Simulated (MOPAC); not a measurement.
**Frequency calculation, with input and output: C3H6O2 (part 1 of 3)**

C3H6O2, SMILES OCC1CO1, computed with PM6, closed shell (MOPAC 23.2.5).

The geometry was optimised with PM6.

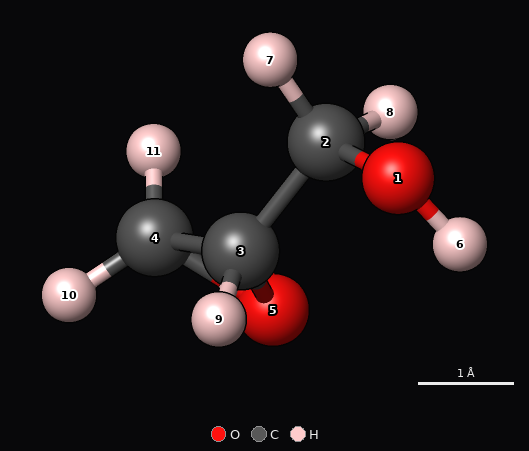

*The structure (ball-and-stick view, seen at a tilt; atoms are numbered from 1 in the order of the input).*

Bond lengths as drawn: C–C 1.50 to 1.52 Å, C–H 1.09 to 1.11 Å, C–O 1.43 to 1.46 Å and H–O 0.98 Å.

## Input (job.mop)
```
PM6 THERMO(200,600,200) FORCE AUX(PRECISION=6) THREADS=1
C3H6O2

O     -1.019152 +1     0.535444 +1     1.890259 +1
C     -0.775953 +1    -0.231030 +1     0.707614 +1
C      0.488978 +1     0.255666 +1     0.028615 +1
C      0.969380 +1    -0.385624 +1    -1.241565 +1
O      0.292197 +1     0.910287 +1    -1.265803 +1
H     -1.253288 +1     1.459337 +1     1.654176 +1
H     -0.659806 +1    -1.262229 +1     1.098203 +1
H     -1.652706 +1    -0.178332 +1     0.034713 +1
H      1.192085 +1     0.779615 +1     0.687208 +1
H      2.020667 +1    -0.347374 +1    -1.519438 +1
H      0.409426 +1    -1.190873 +1    -1.710915 +1
```

Command:
```bash
mopac job.mop
```

## Output
```
MOPAC v23.2.5
PM6 CALCULATION RESULTS

 *  PM6        - The PM6 Hamiltonian to be used
 *  FORCE      - FORCE CALCULATION SPECIFIED
 *  THREADS=1  - MULTI-THREADING NOT USED
 *  AUX        - OUTPUT AUXILIARY INFORMATION
 *  THERMO     - THERMODYNAMIC QUANTITIES TO BE CALCULATED
PM6 THERMO(200,600,200) FORCE AUX(PRECISION=6) THREADS=1
 C3H6O2

   ATOM   CHEMICAL          X               Y               Z
  NUMBER   SYMBOL      (ANGSTROMS)     (ANGSTROMS)     (ANGSTROMS)

     1       O         -1.01915200  *   0.53544400  *   1.89025900  *
     2       C         -0.77595300  *  -0.23103000  *   0.70761400  *
     3       C          0.48897800  *   0.25566600  *   0.02861500  *
     4       C          0.96938000  *  -0.38562400  *  -1.24156500  *
     5       O          0.29219700  *   0.91028700  *  -1.26580300  *
     6       H         -1.25328800  *   1.45933700  *   1.65417600  *
     7       H         -0.65980600  *  -1.26222900  *   1.09820300  *
     8       H         -1.65270600  *  -0.17833200  *   0.03471300  *
     9       H          1.19208500  *   0.77961500  *   0.68720800  *
    10       H          2.02066700  *  -0.34737400  *  -1.51943800  *
    11       H          0.40942600  *  -1.19087300  *  -1.71091500  *

          CARTESIAN COORDINATES

    NO.       ATOM           X           Y           Z

     1         O         -1.0192      0.5354      1.8903
     2         C         -0.7760     -0.2310      0.7076
     3         C          0.4890      0.2557      0.0286
     4         C          0.9694     -0.3856     -1.2416
     5         O          0.2922      0.9103     -1.2658
     6         H         -1.2533      1.4593      1.6542
     7         H         -0.6598     -1.2622      1.0982
     8         H         -1.6527     -0.1783      0.0347
     9         H          1.1921      0.7796      0.6872
    10         H          2.0207     -0.3474     -1.5194
    11         H          0.4094     -1.1909     -1.7109

           Empirical Formula: C3 H6 O2  =    11 atoms

      MOLECULAR POINT GROUP   :   C1

      RHF CALCULATION, NO. OF DOUBLY OCCUPIED LEVELS = 15

          HEAT OF FORMATION =     -58.330315 KCALS/MOLE

          CARTESIAN COORDINATE DERIVATIVES

   NUMBER  ATOM         X            Y            Z

     1       O      0.002694     0.010821    -0.005984
     2       C     -0.031843    -0.011942    -0.006373
     3       C     -0.019186     0.024066    -0.001454
     4       C      0.027306    -0.014689     0.017506
     5       O      0.016589    -0.010629    -0.013899
     6       H      0.000553    -0.008172     0.002289
     7       H      0.019228    -0.016620     0.012557
     8       H      0.000369     0.005682    -0.003009
     9       H     -0.002897    -0.003790     0.007312
    10       H      0.005953     0.013197    -0.001736
    11       H     -0.018766     0.012076    -0.007209

 DIPOLE           X         Y         Z       TOTAL
 POINT-CHG.     1.575    -0.467     1.823     2.454
 HYBRID        -0.244     0.311    -0.914     0.996
 SUM            1.331    -0.156     0.909     1.620

          GRADIENT NORM =   0.07689

          MOLECULAR WEIGHT =   74.08

          ROTATIONAL CONSTANTS IN CM(-1)

          A =    0.49745771   B =    0.10126956   C =    0.09472878

           PRINCIPAL MOMENTS OF INERTIA IN UNITS OF 10**(-40)*GRAM-CM**2

          A =       56.2716   B =      276.4182   C =      295.5042

          ORIENTATION OF MOLECULE IN FORCE CALCULATION

    NO.       ATOM         X         Y         Z

     1          O      -1.8386   -0.9727    0.2648
     2          C      -0.4084   -0.9727    0.2648
     3          C       0.1073    0.4528    0.2648
     4          C       1.5831    0.7312    0.2639
     5          O       0.7934    0.8700   -0.9591
     6          H      -2.1783   -0.6296   -0.5902
     7          H      -0.1590   -1.4980    1.2089
     8          H      -0.0293   -1.5493   -0.6001
     9          H      -0.5985    1.1973    0.6522
    10          H       1.9711    1.6691    0.6559
    11          H       2.3076   -0.0792    0.2381

    FIRST DERIVATIVES WILL BE USED IN THE CALCULATION OF SECOND DERIVATIVES

          ESTIMATED TIME TO COMPLETE CALCULATION =        0.52 SECONDS

    FOR POINT-GROUP C1   THERE ARE   1 UNIQUE SYMMETRY FUNCTIONS.

 STEP:   1 TIME =     0.01 SECS, INTEGRAL =      0.01 TIME LEFT: 172799.98
 STEP:   2 TIME =     0.01 SECS, INTEGRAL =      0.02 TIME LEFT: 172799.98
 STEP:   3 TIME =     0.01 SECS, INTEGRAL =      0.02 TIME LEFT: 172799.97
 STEP:   4 TIME =     0.01 SECS, INTEGRAL =      0.03 TIME LEFT: 172799.96
 STEP:   5 TIME =     0.01 SECS, INTEGRAL =      0.04 TIME LEFT: 172799.95
 STEP:   6 TIME =     0.01 SECS, INTEGRAL =      0.05 TIME LEFT: 172799.95
 STEP:   7 TIME =     0.00 SECS, INTEGRAL =      0.05 TIME LEFT: 172799.94
 STEP:   8 TIME =     0.00 SECS, INTEGRAL =      0.05 TIME LEFT: 172799.94
 STEP:   9 TIME =     0.01 SECS, INTEGRAL =      0.06 TIME LEFT: 172799.93
 STEP:  10 TIME =     0.01 SECS, INTEGRAL =      0.07 TIME LEFT: 172799.92
 STEP:  11 TIME =     0.01 SECS, INTEGRAL =      0.08 TIME LEFT: 172799.91
 STEP:  12 TIME =     0.01 SECS, INTEGRAL =      0.09 TIME LEFT: 172799.91
 STEP:  13 TIME =     0.01 SECS, INTEGRAL =      0.09 TIME LEFT: 172799.90
 STEP:  14 TIME =     0.01 SECS, INTEGRAL =      0.10 TIME LEFT: 172799.89
 STEP:  15 TIME =     0.01 SECS, INTEGRAL =      0.11 TIME LEFT: 172799.88
 STEP:  16 TIME =     0.01 SECS, INTEGRAL =      0.12 TIME LEFT: 172799.88
 STEP:  17 TIME =     0.01 SECS, INTEGRAL =      0.12 TIME LEFT: 172799.87
 STEP:  18 TIME =     0.01 SECS, INTEGRAL =      0.13 TIME LEFT: 172799.86
 STEP:  19 TIME =     0.01 SECS, INTEGRAL =      0.14 TIME LEFT: 172799.85
 STEP:  20 TIME =     0.01 SECS, INTEGRAL =      0.15 TIME LEFT: 172799.84
 STEP:  21 TIME =     0.01 SECS, INTEGRAL =      0.16 TIME LEFT: 172799.84
 STEP:  22 TIME =     0.00 SECS, INTEGRAL =      0.16 TIME LEFT: 172799.83
 STEP:  23 TIME =     0.00 SECS, INTEGRAL =      0.16 TIME LEFT: 172799.83
 STEP:  24 TIME =     0.01 SECS, INTEGRAL =      0.17 TIME LEFT: 172799.82
 STEP:  25 TIME =     0.00 SECS, INTEGRAL =      0.18 TIME LEFT: 172799.82
 STEP:  26 TIME =     0.01 SECS, INTEGRAL =      0.18 TIME LEFT: 172799.81
 STEP:  27 TIME =     0.01 SECS, INTEGRAL =      0.19 TIME LEFT: 172799.80
 STEP:  28 TIME =     0.01 SECS, INTEGRAL =      0.20 TIME LEFT: 172799.79
 STEP:  29 TIME =     0.00 SECS, INTEGRAL =      0.20 TIME LEFT: 172799.79
 STEP:  30 TIME =     0.01 SECS, INTEGRAL =      0.21 TIME LEFT: 172799.78
 STEP:  31 TIME =     0.01 SECS, INTEGRAL =      0.22 TIME LEFT: 172799.77
 STEP:  32 TIME =     0.01 SECS, INTEGRAL =      0.23 TIME LEFT: 172799.77
 STEP:  33 TIME =     0.00 SECS, INTEGRAL =      0.23 TIME LEFT: 172799.76

(To convert to Hartree/Bohr^2, multiply by (10^(-21) x N x a0^2)/(4.184 x 627.51) =  0.0642)

           FORCE MATRIX IN MILLIDYNES/ANGSTROM

                  O  1       C  2       C  3       C  4       O  5       H  6
 ------------------------------------------------------------------------------
     O    1   7.602991
     C    2   4.091622  11.927603
     C    3   0.884520   3.476793  13.019445
     C    4   0.073877   0.511576   4.672916  12.181398
     O    5   0.040493   0.701360   4.456498   4.705728   8.298565
     H    6   3.298326   0.933284   0.061209   0.017161   0.021944   3.790510
     H    7   0.768044   3.315117   0.599434   0.017709   0.058227   0.120233
     H    8   0.735194   3.294623   0.643073   0.022256   0.033498   0.057417
     H    9   0.039704   0.596559   3.370639   0.514700   0.608131   0.018509
     H   10   0.018479   0.036786   0.533670   3.477210   0.616338   0.004936
     H   11   0.014556   0.025226   0.525136   3.481493   0.619294   0.004776

                  H  7       H  8       H  9       H 10       H 11
 ------------------------------------------------------------------
     H    7   4.204551
     H    8   0.405507   4.151573
     H    9   0.018671   0.042661   4.247865
     H   10   0.004935   0.002702   0.019039   4.241183
     H   11   0.006157   0.006597   0.043413   0.414126   4.247870

          HEAT OF FORMATION =     -58.330315 KCALS/MOLE

          ZERO POINT ENERGY      50.813 KCAL/MOL

           NORMAL COORDINATE ANALYSIS (Total motion = 1 Angstrom)

   Root No.       1         2         3         4         5         6         7         8

                 1 A       2 A       3 A       4 A       5 A       6 A       7 A       8 A

                  61.1     256.9     317.7     373.6     432.7     807.4     841.0     923.1

           1   -0.0076    0.0044    0.0002   -0.0220    0.0656   -0.0133    0.0028    0.0084
           2   -0.0104    0.0622   -0.0526   -0.0140    0.0518    0.0019   -0.0003   -0.0017
           3    0.0671   -0.0045   -0.0214    0.0016    0.0007   -0.0019   -0.0034    0.0027
           4   -0.0077    0.0090   -0.0022   -0.0165    0.0557    0.0007   -0.0002   -0.0049
           5   -0.0010   -0.0503    0.0345   -0.0344   -0.0210   -0.0425    0.0194    0.0101
           6   -0.0653   -0.0189   -0.0034    0.0379    0.0053    0.0306    0.0358   -0.0194
           7   -0.0177    0.0224   -0.0009    0.0133   -0.0513   -0.0167   -0.0008    0.0351
           8    0.0028   -0.0575    0.0337   -0.0439    0.0069    0.0011   -0.0095   -0.0152
           9   -0.0472    0.0218    0.0299   -0.0492   -0.0297    0.0405    0.0373    0.0293
          10   -0.0196   -0.0041    0.0057    0.0038   -0.0579   -0.0179   -0.0405   -0.0441
          11    0.0129    0.0668    0.0092    0.0089   -0.0535    0.0215   -0.0219   -0.0145
          12    0.0411    0.0047   -0.0044   -0.0024    0.0237   -0.0384   -0.0166    0.0180
          13    0.0538   -0.0216   -0.0047    0.0269   -0.0254    0.0421    0.0284    0.0065
          14   -0.0027   -0.0408   -0.0432    0.0583    0.0032    0.0262    0.0024    0.0190
          15   -0.0086    0.0032   -0.0014   -0.0095   -0.0062   -0.0067   -0.0358   -0.0530
          16   -0.0907    0.0258   -0.0161    0.0033    0.0879    0.0490    0.0450   -0.0481
          17   -0.0023    0.1086    0.4510    0.2201    0.1710    0.0072   -0.0042   -0.0150
          18    0.1040    0.0052    0.1868    0.0848    0.0388   -0.0283   -0.0252    0.0239
          19    0.0811   -0.0095    0.0114   -0.0653    0.0565    0.0042    0.0301   -0.0565
          20   -0.0443   -0.1072   -0.0176    0.0536    0.0072   -0.1547   -0.1082    0.0640
          21   -0.1128   -0.0492   -0.0377    0.1025    0.0193   -0.0459   -0.0514    0.0379
          22   -0.0794   -0.0364    0.0057   -0.0170    0.0601   -0.0217    0.0017    0.0241
          23    0.0432   -0.0267    0.0885   -0.1384   -0.0422    0.0534    0.1376   -0.0514
          24   -0.1262   -0.0531   -0.0437    0.1107    0.0232   -0.0477   -0.0573    0.0406
          25   -0.0444   -0.0102    0.0228    0.0030   -0.0886   -0.0810    0.0333    0.1193
          26    0.0009   -0.0838    0.0569   -0.0489   -0.0159   -0.0108    0.0385   -0.0383
          27   -0.0921    0.0260    0.0185   -0.0419   -0.0587   -0.0759    0.0084    0.2290
          28   -0.0497   -0.0969    0.0267   -0.0457   -0.0084    0.1331   -0.1866   -0.0427
          29    0.0187    0.1195    0.0258   -0.0045   -0.0856   -0.0007   -0.0413    0.0352
          30    0.0568   -0.0249   -0.0637    0.0804    0.0433   -0.1426    0.1994   -0.0840
          31   -0.0127    0.0751   -0.0100    0.0385   -0.1083   -0.1366    0.0756   -0.0659
          32    0.0175    0.1388   -0.0067    0.0416   -0.1015   -0.1031    0.0879   -0.0373
          33    0.0920    0.0272    0.0382   -0.0478    0.0291    0.0886   -0.1236    0.2206

   Root No.       9        10        11        12        13        14        15        16

                 9 A      10 A      11 A      12 A      13 A      14 A      15 A      16 A

                 936.8    1009.3    1047.3    1094.0    1118.1    1133.5    1163.2    1231.6

           1   -0.0219   -0.0074   -0.0197   -0.0499    0.0243   -0.0510   -0.0291   -0.0176
           2   -0.0070    0.0009   -0.0006   -0.0042   -0.0017    0.0033    0.0014    0.0023
           3   -0.0063   -0.0017    0.0003    0.0009   -0.0053    0.0097    0.0025    0.0082
           4    0.0058    0.0040    0.0136    0.0537   -0.0201    0.0583    0.0490    0.0074
           5    0.0015   -0.0047   -0.0186    0.0246    0.0433   -0.0384    0.0585    0.0116
           6    0.0515    0.0203    0.0004   -0.0201    0.0137   -0.0126    0.0127   -0.0162
           7    0.0544   -0.0381   -0.0163    0.0236    0.0072   -0.0005   -0.0085   -0.0037
           8    0.0011    0.0078    0.0192   -0.0118   -0.0456    0.0466   -0.0540   -0.0482
           9   -0.0457   -0.0333   -0.0136    0.0429   -0.0188   -0.0020   -0.0335   -0.0021
          10    0.0169    0.0150   -0.0085   -0.0088    0.0222    0.0320   -0.0171   -0.0215
          11   -0.0047   -0.0313    0.0368   -0.0149    0.0324   -0.0031    0.0039    0.0122
          12    0.0700   -0.0271    0.0039   -0.0096   -0.0566   -0.0160    0.0049   -0.0027
          13   -0.0484    0.0094    0.0138   -0.0030   -0.0142   -0.0140    0.0119   -0.0029
          14    0.0110    0.0081   -0.0188    0.0030   -0.0076   -0.0014   -0.0042    0.0023
          15   -0.0363    0.0280   -0.0048   -0.0039    0.0234   -0.0106    0.0149    0.0178
          16    0.1035    0.0919    0.0806    0.0880   -0.0036   -0.0413   -0.0506    0.0541
          17    0.0053    0.0179    0.0178    0.0296   -0.0112    0.0043   -0.0036    0.0154
          18   -0.0625   -0.0458   -0.0444   -0.0570    0.0038    0.0123    0.0161   -0.0315
          19    0.0948    0.1188    0.1159    0.2065    0.0246   -0.1327   -0.0692    0.0956
          20   -0.1382   -0.0156    0.0378    0.1760    0.0189   -0.0879   -0.0273   -0.0185
          21   -0.0752   -0.0282   -0.0039    0.0207   -0.0076    0.0019   -0.0036   -0.0511
          22   -0.0953   -0.0504   -0.0640   -0.0985   -0.0725    0.2061    0.1622    0.1763
          23    0.1214    0.0242   -0.0567   -0.1028    0.0482    0.0190    0.1587   -0.0252
          24   -0.0909   -0.0295   -0.0029    0.0113   -0.0287    0.0339   -0.0125    0.0781
          25    0.0446    0.0651    0.0839   -0.1307   -0.0057   -0.0017   -0.0791    0.2578
          26    0.0121    0.0091   -0.0222   -0.0644   -0.0533    0.0230   -0.1824    0.2687
          27   -0.0602    0.1418    0.2332   -0.1276   -0.0108    0.0174    0.1048   -0.1119
          28    0.0718   -0.1355    0.0986   -0.0520   -0.0588   -0.0793    0.0574    0.0160
          29   -0.0009    0.0896   -0.0680    0.0043   -0.0728   -0.0310    0.0127    0.0071
          30   -0.0140   -0.1251    0.1135    0.0021    0.2485    0.1652   -0.1034   -0.0362
          31   -0.0222    0.1059   -0.0876    0.0093   -0.1560    0.0099   -0.0269   -0.0622
          32   -0.0374    0.0681   -0.0455   -0.0002   -0.1412   -0.0164   -0.0127   -0.0299
          33    0.0750    0.1468   -0.1151    0.0408    0.2438    0.1487   -0.0881   -0.0110

   Root No.      17        18        19        20        21        22        23        24

                17 A      18 A      19 A      20 A      21 A      22 A      23 A      24 A

                1254.4    1274.6    1322.6    1349.1    1494.8    2553.2    2661.4    2696.4
```

Time and hardware: the MOPAC run behind this (11 atoms in its input) took 0.32 s (wall time) on one thread of Intel Xeon Platinum 8259CL (Skylake/Cascade Lake). The host was shared, so the time is rough.
